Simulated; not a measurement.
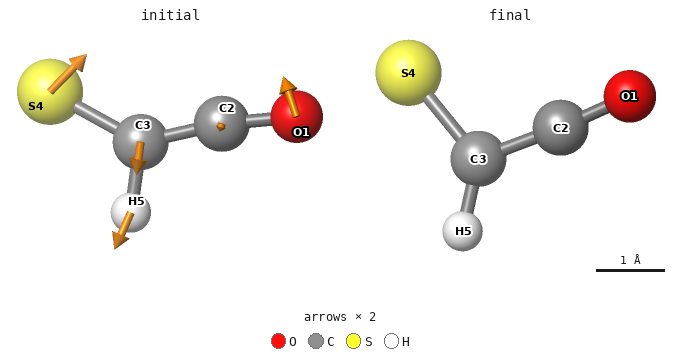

The structure of C2HOS (multiplicity 2) before (left) and after (right) a relaxation, at one scale. The orange arrows give the displacements, magnified 2 times.

Style: ball-and-stick. Shown at a tilt.



Level of theory: UKS PBE-D4/def2-SVP. Set-up: force threshold 0.03 eV/Å; at most 250 steps.

Question: Describe what moved and what it gained.

Answer: The energy falls by 55.2 kJ/mol in 10 geometry steps. Largest force component: 3 eV/Å at the start, 0.013 eV/Å at the end. The atom that moves furthest after the best rigid fit is S4 (0.40 Å). By element the largest moves are S 0.40 Å, O 0.32 Å, H 0.31 Å, C 0.25 Å. Some distances before and after: C2–C3 1.283 → 1.356 Å, C3–S4 1.639 → 1.711 Å, C3–H5 1.060 → 1.106 Å. Bond angles that change, for instance: C2–C3–S4 139.9° → 111.2°, S4–C3–H5 109.6° → 127.3°, C2–C3–H5 110.1° → 121.5°.

Time and hardware: the run behind this (5 atoms in its input) took 16 s of wall time on 2 threads of Intel Xeon Platinum 8259CL. The command was `dft run in.yaml --threads 2 --pin off --events-out ev --progress --plain --max-ram 4352MiB`. The host was shared, and the program was a development build.
